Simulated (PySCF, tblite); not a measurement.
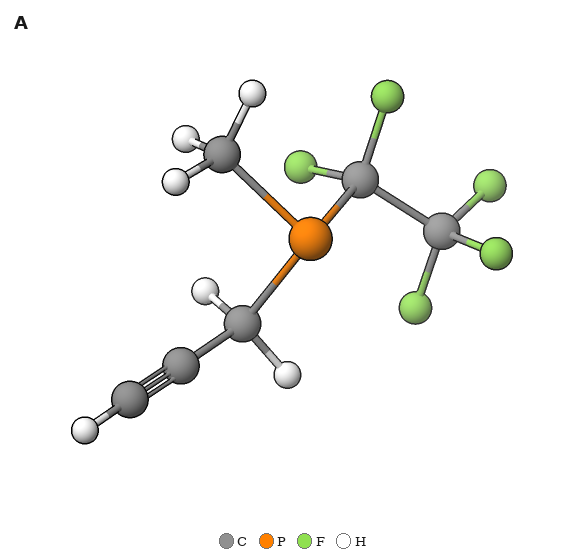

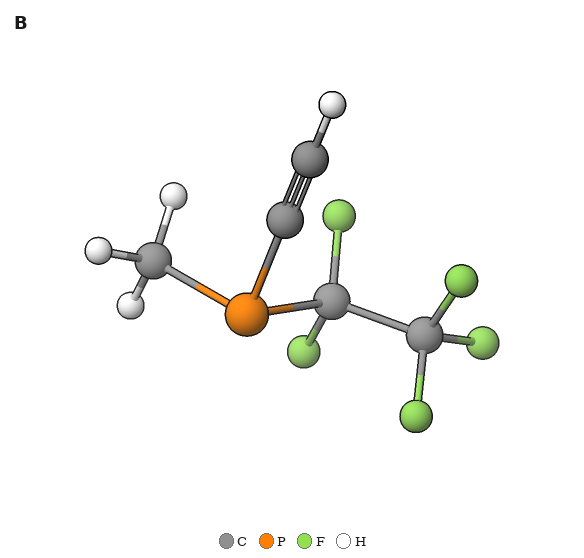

Two related species, optimised with GFN2-xTB; properties computed with PySCF 2.14.0. Both: charge 0, singlet.

Identify both.

Answer. A is C6H6F5P (C#CCP(C)C(F)(F)C(F)(F)F), B is C5H4F5P (C#CP(C)C(F)(F)C(F)(F)F).

Compare them. With PBE0/pcSseg-1: dipole moment (D), HOMO–LUMO gap (eV), HOMO energy (Kohn–Sham orbital) (eV), shielding of P (ppm), Hirshfeld charge of P (e), IAO charge of P (e). With GFN2-xTB: mean P–C length (Å).

| quantity | A | B |
| --- | --- | --- |
| dipole moment (D) | 2.06 | 2.44 |
| HOMO–LUMO gap (eV) | 7.74 | 6.98 |
| HOMO energy (Kohn–Sham orbital) (eV) | −7.65 | −7.64 |
| shielding of P (ppm) | 350.4 | 378.0 |
| Hirshfeld charge of P (e) | 0.15 | 0.18 |
| IAO charge of P (e) | 0.52 | 0.57 |
| mean P–C length (Å) | 1.873 | 1.837 |

Each is one conformer, and GFN2-xTB frequency runs at these geometries show minima.

The geometry is semi-empirical. Around P such bond lengths and angles can be off by a tenth of an ångström or more and by several degrees, and values that hang on the shape move with them.

Run times: of two of the runs behind this (PBE0/pcSseg-1 NMR shielding; inputs of 15 to 18 atoms), the shorter took 67 s of wall time and the longer 95 s, on one thread (processor not recorded).
